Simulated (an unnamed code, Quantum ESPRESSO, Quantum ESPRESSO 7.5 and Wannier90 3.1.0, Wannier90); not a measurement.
## Ballistic channels from Wannier functions: straight chain of alternating Sn and Te, spacing 2.69 Å

Aim: a Wannier model and the conductance steps that follow from it, for this wire: straight chain of alternating Sn and Te, spacing 2.69 Å.

Method: plane-wave DFT, PBEsol, GBRV ultrasoft pseudopotentials (cross-check by the unnamed code with PAW datasets), in Quantum ESPRESSO 7.5 and Wannier90 3.1.0.

## 1. Set-up

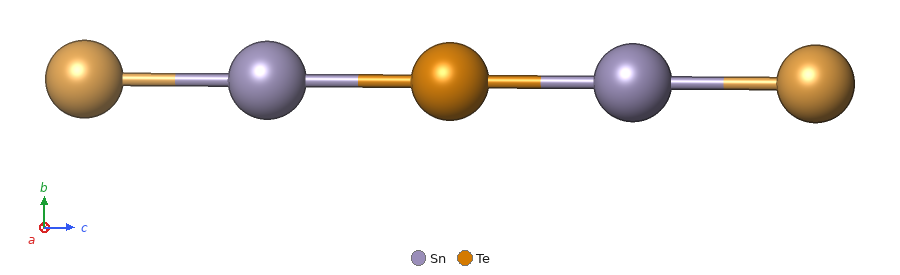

Start, viewed from the side, with the c axis across the page; tin purple, tellurium orange. Some periodic images of atoms are drawn too.

The cell holds 2 atoms: 1 Sn and 1 Te. Cell: a = 8.000 Å, b = 8.000 Å, c = 5.385 Å, α = 90.0°, β = 90.0°, γ = 90.0°. Vacuum lies along a and b. The structure's axis is c.

## 2. Ground state

File scf.in:

```
&control
  prefix = 'scf'
  outdir = './out'
  pseudo_dir = './pseudo'
  calculation = 'scf'
  tprnfor = .true.
/
&system
  ibrav = 0
  nat = 2
  ntyp = 2
  ecutwfc = 34
  ecutrho = 170
  occupations = 'smearing'
  smearing = 'mv'
  degauss = 0.005
/
&electrons
  conv_thr = 1e-07
  mixing_beta = 0.4
  electron_maxstep = 120
  mixing_mode = 'local-TF'
/
ATOMIC_SPECIES
  Sn  118.7100  sn_pbesol_v1.4.uspp.F.UPF
  Te  127.6000  te_pbesol_v1.uspp.F.UPF
CELL_PARAMETERS angstrom
  8.00000000000000 0.00000000000000 0.00000000000000
  0.00000000000000 8.00000000000000 0.00000000000000
  0.00000000000000 0.00000000000000 5.38480000000000
ATOMIC_POSITIONS crystal
  Sn  0.000000000000 0.000000000000 0.000000000000
  Te  0.000000000000 0.000000000000 0.500000000000
K_POINTS automatic
  1 1 12 0 0 0
```

The run is started by

```
> OMP_NUM_THREADS=1 mpirun -n 2 pw.x -nk 1 -in scf.in > scf.out
```

Log:

```text
Program PWSCF v.7.5 starts
[citation notice left out]

     Parallel version (MPI & OpenMP), running on       2 processor cores
     Number of MPI processes:                 2
     Threads/MPI process:                     1

     MPI processes distributed on     1 nodes
[...]
Current dimensions of program PWSCF are:
     Max number of different atomic species (ntypx) = 10
     Max number of k-points (npk) =  40000
     Max angular momentum in pseudopotentials (lmaxx) =  4
     Message from routine setup:
     using ibrav=0 with symmetry is DISCOURAGED, use correct ibrav instead

     R & G space division:  proc/nbgrp/npool/nimage =       2
     Subspace diagonalization in iterative solution of the eigenvalue problem:
     a serial algorithm will be used

     Parallelization info
     --------------------
     sticks:   dense  smooth     PW     G-vecs:    dense   smooth      PW
     Min        1546    1234    340                43514    31136    4533
     Max        1547    1235    341                43517    31137    4534
     Sum        3093    2469    681                87031    62273    9067

     Using Slab Decomposition

     bravais-lattice index     =            0
     lattice parameter (alat)  =      15.1178  a.u.
     unit-cell volume          =    2325.6596 (a.u.)^3
     number of atoms/cell      =            2
     number of atomic types    =            2
     number of electrons       =        20.00
     number of Kohn-Sham states=           14
     kinetic-energy cutoff     =      34.0000  Ry
     charge density cutoff     =     170.0000  Ry
     scf convergence threshold =      1.0E-07
     mixing beta               =       0.4000
     number of iterations used =            8  local-TF  mixing
     Exchange-correlation= SLA  PW   PSX  PSC
                           (   1   4  10   8   0   0   0)

     celldm(1)=  15.117809  celldm(2)=   0.000000  celldm(3)=   0.000000
     celldm(4)=   0.000000  celldm(5)=   0.000000  celldm(6)=   0.000000

     crystal axes: (cart. coord. in units of alat)
               a(1) = (   1.000000   0.000000   0.000000 )
               a(2) = (   0.000000   1.000000   0.000000 )
               a(3) = (   0.000000   0.000000   0.673100 )

     reciprocal axes: (cart. coord. in units 2 pi/alat)
               b(1) = (  1.000000  0.000000  0.000000 )
               b(2) = (  0.000000  1.000000  0.000000 )
               b(3) = (  0.000000  0.000000  1.485663 )

     PseudoPot. # 1 for Sn read from file:
     ./pseudo/sn_pbesol_v1.4.uspp.F.UPF
     Pseudo is Ultrasoft + core correction, Zval = 14.0
     Generated by new atomic code, or converted to UPF format
     Using radial grid of  891 points,  6 beta functions with:
                l(1) =   0
                l(2) =   0
                l(3) =   1
                l(4) =   1
                l(5) =   2
                l(6) =   2
     Q(r) pseudized with  8 coefficients,  rinner =    1.350   1.350   1.350
                                                       1.350   1.350

     PseudoPot. # 2 for Te read from file:
     ./pseudo/te_pbesol_v1.uspp.F.UPF
     Pseudo is Ultrasoft + core correction, Zval =  6.0
     Generated by new atomic code, or converted to UPF format
     Using radial grid of  891 points,  5 beta functions with:
                l(1) =   0
                l(2) =   0
                l(3) =   1
                l(4) =   1
                l(5) =   2
     Q(r) pseudized with  6 coefficients,  rinner =    1.800   1.800   1.800
                                                       1.800   1.800

     atomic species   valence    mass     pseudopotential
     Sn               14.00   118.71000     Sn( 1.00)
     Te                6.00   127.60000     Te( 1.00)

     16 Sym. Ops., with inversion, found

   Cartesian axes

     site n.     atom                  positions (alat units)
         1        Sn     tau(   1) = (   0.0000000   0.0000000   0.0000000  )
         2        Te     tau(   2) = (   0.0000000   0.0000000   0.3365500  )

     number of k points=     7  Marzari-Vanderbilt smearing, width (Ry)=  0.0050
                       cart. coord. in units 2pi/alat
        k(    1) = (   0.0000000   0.0000000   0.0000000), wk =   0.1666667
        k(    2) = (   0.0000000   0.0000000   0.1238053), wk =   0.3333333
        k(    3) = (   0.0000000   0.0000000   0.2476106), wk =   0.3333333
        k(    4) = (   0.0000000   0.0000000   0.3714158), wk =   0.3333333
        k(    5) = (   0.0000000   0.0000000   0.4952211), wk =   0.3333333
        k(    6) = (   0.0000000   0.0000000   0.6190264), wk =   0.3333333
        k(    7) = (   0.0000000   0.0000000  -0.7428317), wk =   0.1666667

     Dense  grid:    87031 G-vectors     FFT dimensions: (  64,  64,  45)

     Smooth grid:    62273 G-vectors     FFT dimensions: (  60,  60,  40)

     Estimated max dynamical RAM per process >     160.89 MB

     Estimated total dynamical RAM >     321.78 MB

     Initial potential from superposition of free atoms

     starting charge      18.9998, renormalised to      20.0000

     negative rho (up, down):  2.073E-05 0.000E+00
     Starting wfcs are   13 randomized atomic wfcs +    1 random wfcs

     total cpu time spent up to now is        0.7 secs

     per-process dynamical memory:    35.7 Mb

     Self-consistent Calculation

     iteration #  1     ecut=    34.00 Ry     beta= 0.40
     Davidson diagonalization with overlap
     ethr =  1.00E-02,  avg # of iterations =  9.9

     negative rho (up, down):  5.361E-03 0.000E+00

     total cpu time spent up to now is        2.1 secs

     total energy              =    -185.36255873 Ry
     estimated scf accuracy    <       0.67907032 Ry

     iteration #  2     ecut=    34.00 Ry     beta= 0.40
[...]
negative rho (up, down):  6.116E-02 0.000E+00

[...]
total energy              =    -185.11470707 Ry
     estimated scf accuracy    <       0.40709193 Ry

     iteration #  3     ecut=    34.00 Ry     beta= 0.40
[...]
negative rho (up, down):  5.423E-02 0.000E+00

[...]
total energy              =    -185.20793764 Ry
     estimated scf accuracy    <       0.02830942 Ry

     iteration #  4     ecut=    34.00 Ry     beta= 0.40
[...]
negative rho (up, down):  5.302E-02 0.000E+00

[...]
total energy              =    -185.20295156 Ry
     estimated scf accuracy    <       0.01456942 Ry

     iteration #  5     ecut=    34.00 Ry     beta= 0.40
[...]
negative rho (up, down):  3.664E-02 0.000E+00

[...]
total energy              =    -185.20237148 Ry
     estimated scf accuracy    <       0.00271259 Ry

     iteration #  6     ecut=    34.00 Ry     beta= 0.40
[...]
negative rho (up, down):  6.536E-03 0.000E+00

[...]
total energy              =    -185.20067414 Ry
     estimated scf accuracy    <       0.00411768 Ry

     iteration #  7     ecut=    34.00 Ry     beta= 0.40
[...]
negative rho (up, down):  2.484E-03 0.000E+00

[...]
total energy              =    -185.20192394 Ry
     estimated scf accuracy    <       0.00144049 Ry

     iteration #  8     ecut=    34.00 Ry     beta= 0.40
[...]
negative rho (up, down):  3.407E-04 0.000E+00

[...]
total energy              =    -185.20203161 Ry
     estimated scf accuracy    <       0.00006124 Ry

     iteration #  9     ecut=    34.00 Ry     beta= 0.40
[...]
negative rho (up, down):  8.271E-05 0.000E+00

[...]
total energy              =    -185.20206096 Ry
     estimated scf accuracy    <       0.00003463 Ry

     iteration # 10     ecut=    34.00 Ry     beta= 0.40
[...]
negative rho (up, down):  3.988E-06 0.000E+00

[...]
total energy              =    -185.20206118 Ry
     estimated scf accuracy    <       0.00000553 Ry

     iteration # 11     ecut=    34.00 Ry     beta= 0.40
[...]
negative rho (up, down):  3.070E-06 0.000E+00

[...]
total energy              =    -185.20206280 Ry
     estimated scf accuracy    <       0.00000037 Ry

     iteration # 12     ecut=    34.00 Ry     beta= 0.40
[...]
negative rho (up, down):  3.006E-06 0.000E+00

[...]
total energy              =    -185.20206301 Ry
     estimated scf accuracy    <       0.00000013 Ry

     iteration # 13     ecut=    34.00 Ry     beta= 0.40
[...]
negative rho (up, down):  3.329E-06 0.000E+00

[...]
End of self-consistent calculation

          k = 0.0000 0.0000 0.0000 (  7783 PWs)   bands (ev):

   -24.0367 -23.9804 -23.9798 -23.9379 -23.9379 -13.5923  -7.4163  -6.7577
    -4.3995  -4.3995  -0.1790  -0.1790   0.9137   2.2225

          k = 0.0000 0.0000 0.1238 (  7787 PWs)   bands (ev):

   -24.0359 -23.9805 -23.9799 -23.9380 -23.9380 -13.5743  -8.0009  -6.0727
    -4.3658  -4.3658  -0.3311  -0.3311   0.9487   2.2580

          k = 0.0000 0.0000 0.2476 (  7759 PWs)   bands (ev):

   -24.0335 -23.9805 -23.9798 -23.9379 -23.9379 -13.5224  -8.7188  -5.0524
    -4.2669  -4.2669  -0.7076  -0.7076   1.0537   2.3644

          k = 0.0000 0.0000 0.3714 (  7751 PWs)   bands (ev):

   -24.0311 -23.9804 -23.9798 -23.9381 -23.9381 -13.4449  -9.3319  -4.1102
    -4.1102  -3.9298  -1.1723  -1.1723   1.2272   2.5419

          k = 0.0000 0.0000 0.4952 (  7755 PWs)   bands (ev):

   -24.0285 -23.9802 -23.9796 -23.9388 -23.9388 -13.3576  -9.8070  -3.9145
    -3.9145  -2.7310  -1.6248  -1.6248   1.4613   2.7902

          k = 0.0000 0.0000 0.6190 (  7787 PWs)   bands (ev):

   -24.0268 -23.9804 -23.9799 -23.9396 -23.9396 -13.2856 -10.1133  -3.7250
    -3.7250  -1.9799  -1.9799  -1.4925   1.3834   1.8842

[...]
the Fermi energy is    -2.0004 ev

!    total energy              =    -185.20206295 Ry
     estimated scf accuracy    <       0.00000009 Ry
     smearing contrib. (-TS)   =      -0.00027140 Ry
     internal energy E=F+TS    =    -185.20179155 Ry

     The total energy is F=E-TS. E is the sum of the following terms:
     one-electron contribution =    -195.26619420 Ry
     hartree contribution      =     102.03924375 Ry
     xc contribution           =     -56.72941963 Ry
     ewald contribution        =     -35.24542147 Ry

     convergence has been achieved in  13 iterations

     negative rho (up, down):  3.329E-06 0.000E+00

     Forces acting on atoms (cartesian axes, Ry/au):

     atom    1 type  1   force =     0.00000000    0.00000000    0.00000000
     atom    2 type  2   force =     0.00000000    0.00000000    0.00000000

     Total force =     0.000000     Total SCF correction =     0.000000

[...]
=------------------------------------------------------------------------------=
   JOB DONE.
=------------------------------------------------------------------------------=
```

The job ended after 17 s (2 MPI ranks of Arm Neoverse V1, shared host; peak memory 0.4 GiB; 34 s of CPU time).

Numbers from this step:

- free energy: -2519.8024 eV
- Fermi energy: -2.000 eV

The program's own clock; routines nest. Time by routine:

| routine | wall time (s) | calls |
| --- | --- | --- |
| PWSCF | 16.51 | 1 |
| electrons | 15.48 | 1 |
| c_bands | 6.41 | 13 |
| cegterg | 6.17 | 91 |
| h_psi | 5.24 | 427 |
| fftw | 5.21 | 8340 |
| vloc_psi | 4.79 | 427 |
| sum_band | 3.88 | 13 |
| newd | 2.73 | 14 |
| mix_rho | 2.25 | 13 |
| ffts | 1.29 | 1487 |
| init_run | 0.58 | 1 |
| v_of_rho | 0.4 | 14 |
| calbec | 0.31 | 546 |

The run needed 13 iterations to bring the estimated error under 1e-07 Ry.

## 3. Full uniform mesh without symmetry

Wannier90 needs the states on a whole uniform mesh, listed point by point, without symmetry.

nscf.in is the input of step 2 with these lines changed:

```diff
@@ -1,7 +1,6 @@
 &control
-  prefix = 'scf'
+  prefix = 'nscf'
   outdir = './out'
   pseudo_dir = './pseudo'
-  calculation = 'scf'
-  tprnfor = .true.
+  calculation = 'nscf'
 /
@@ -16,5 +15,8 @@
   degauss = 0.005
+  nosym = .true.
+  noinv = .true.
+  nbnd = 24
 /
 &electrons
-  conv_thr = 1e-07
+  conv_thr = 1e-09
   mixing_beta = 0.4
@@ -22,2 +24,3 @@
   mixing_mode = 'local-TF'
+  diago_full_acc = .true.
 /
@@ -33,3 +36,9 @@
   Te  0.000000000000 0.000000000000 0.500000000000
-K_POINTS automatic
-  1 1 12 0 0 0
+K_POINTS crystal
+6
+  0.0000000000 0.0000000000 0.0000000000 0.1666666667
+  0.0000000000 0.0000000000 0.1666666667 0.1666666667
+  0.0000000000 0.0000000000 0.3333333333 0.1666666667
+  0.0000000000 0.0000000000 0.5000000000 0.1666666667
+  0.0000000000 0.0000000000 0.6666666667 0.1666666667
+  0.0000000000 0.0000000000 0.8333333333 0.1666666667
```

The run is started by

```
> cp -r out/scf.save out/nscf.save
> cp out/scf.xml out/nscf.xml
> OMP_NUM_THREADS=1 mpirun -n 2 pw.x -nk 1 -in nscf.in > nscf.out
```

Log:

```text
[banner, memory and clock lines left out]
Program PWSCF v.7.5 starts
[citation notice left out]

[...]
bravais-lattice index     =            0
     lattice parameter (alat)  =      15.1178  a.u.
     unit-cell volume          =    2325.6596 (a.u.)^3
     number of atoms/cell      =            2
     number of atomic types    =            2
     number of electrons       =        20.00
     number of Kohn-Sham states=           24
     kinetic-energy cutoff     =      34.0000  Ry
     charge density cutoff     =     170.0000  Ry
     Exchange-correlation= SLA  PW   PSX  PSC
                           (   1   4  10   8   0   0   0)

[...]
PseudoPot. # 1 for Sn read from file:
     ./pseudo/sn_pbesol_v1.4.uspp.F.UPF
     Pseudo is Ultrasoft + core correction, Zval = 14.0
     Generated by new atomic code, or converted to UPF format
     Using radial grid of  891 points,  6 beta functions with:
                l(1) =   0
                l(2) =   0
                l(3) =   1
                l(4) =   1
                l(5) =   2
                l(6) =   2
     Q(r) pseudized with  8 coefficients,  rinner =    1.350   1.350   1.350
                                                       1.350   1.350

     PseudoPot. # 2 for Te read from file:
     ./pseudo/te_pbesol_v1.uspp.F.UPF
     Pseudo is Ultrasoft + core correction, Zval =  6.0
     Generated by new atomic code, or converted to UPF format
     Using radial grid of  891 points,  5 beta functions with:
                l(1) =   0
                l(2) =   0
                l(3) =   1
                l(4) =   1
                l(5) =   2
     Q(r) pseudized with  6 coefficients,  rinner =    1.800   1.800   1.800
                                                       1.800   1.800

     atomic species   valence    mass     pseudopotential
     Sn               14.00   118.71000     Sn( 1.00)
     Te                6.00   127.60000     Te( 1.00)

     No symmetry found

[...]
number of k points=     6  Marzari-Vanderbilt smearing, width (Ry)=  0.0050
[...]
Dense  grid:    87031 G-vectors     FFT dimensions: (  64,  64,  45)

     Smooth grid:    62273 G-vectors     FFT dimensions: (  60,  60,  40)

     The potential is recalculated from file :
     ./out/nscf.save/charge-density

     negative rho (up, down):  3.329E-06 0.000E+00
     Starting wfcs are   13 randomized atomic wfcs +   11 random wfcs

     Band Structure Calculation
     Davidson diagonalization with overlap

     ethr =  5.00E-12,  avg # of iterations = 79.7

     End of band structure calculation

          k = 0.0000 0.0000 0.0000 (  7783 PWs)   bands (ev):

   -24.0311 -23.9747 -23.9741 -23.9322 -23.9322 -13.5921  -7.4146  -6.7570
    -4.3993  -4.3993  -0.1781  -0.1781   0.9143   2.2231   3.2232   3.7979
     3.7979   3.8949   3.8949   4.3393   5.7963   6.1338   6.4576   6.4576

          k = 0.0000 0.0000 0.2476 (  7759 PWs)   bands (ev):

   -24.0279 -23.9748 -23.9741 -23.9322 -23.9322 -13.5223  -8.7174  -5.0514
    -4.2667  -4.2667  -0.7066  -0.7066   1.0543   2.3651   3.3628   3.9818
     3.9818   4.3652   4.4787   4.6171   4.6171   5.7615   5.9068   6.6127

[...]
the Fermi energy is    -2.1137 ev
     (compare with:    -2.0004 eV, computed in scf)

[...]
```

It took 13 s on 2 MPI ranks; peak memory 0.17 GiB.

This step gave:

| Item | Value |
| --- | --- |
| Fermi energy | -2.114 eV |

The program's own clock; routines nest. Time by routine:

| routine | wall time (s) | calls |
| --- | --- | --- |
| PWSCF | 12.43 | 1 |
| electrons | 11.89 | 1 |
| c_bands | 11.89 | 1 |
| cegterg | 11.62 | 25 |
| h_psi | 8.56 | 509 |
| vloc_psi | 7.89 | 509 |
| fftw | 7.3 | 11590 |
| init_run | 0.39 | 1 |
| h_psi:calbec | 0.33 | 509 |
| calbec | 0.33 | 509 |
| add_vuspsi | 0.31 | 509 |
| s_psi | 0.3 | 509 |
| cdiaghg | 0.29 | 484 |
| newd | 0.19 | 1 |

[end of part 1 of 5]

[Logs are printed without paths, hosts, clocks, repeated set-up lines and the standing remarks that a program may print on its own settings, such as how far it seeks lower states.]

[Hosts, paths, dates, database ids (printed as entryN), source tags and the programs' standing remarks are cut or masked in the printed files.]

[Maps of the electrostatic potential energy from the unnamed code leave out the sawtooth potential of an applied field or a dipole correction, so their vacuum need not be flat; planar profiles and work functions include it.]
